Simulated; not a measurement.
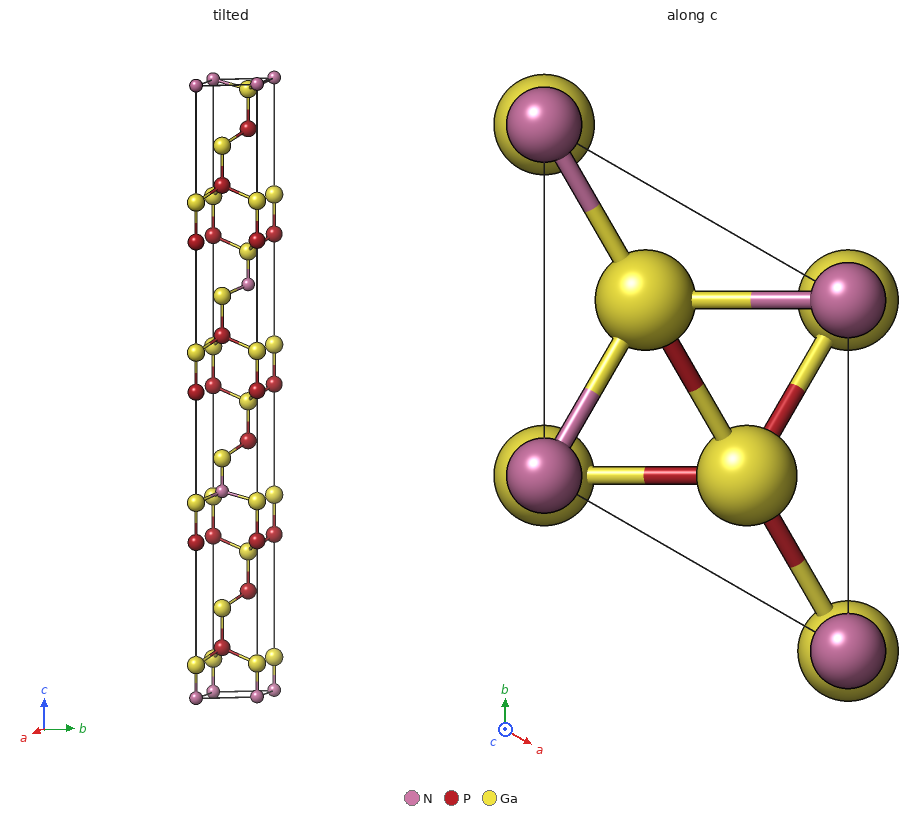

We look at a ball-and-stick model of the crystal slightly off an axis and along the c axis. The conventional unit cell is outlined; an atom on or near a face, edge or corner is repeated at each equivalent position.

Ga₄P₃N, space group R3m (No. 160), a = 3.71 Å, b = 3.71 Å, c = 36.27 Å, α = 90.00°, β = 90.00°, γ = 120.00°.

Run with difference of finished runs, DFT, HSE06, plane waves, PAW and these settings: E_cut = 420 eV.

**What is the electronic character?**

A semiconductor at this level, with a gap of 0.17 eV.

Origin of the cell: a structure type filled with these elements by a generator (whether the compound takes this form wasn't checked). Earlier steps of the study, as a rule a relaxation of our own, may have changed the cell and positions, so they can lie some per cent off the listed ones. The program was used for an electronic-structure calculation on it.
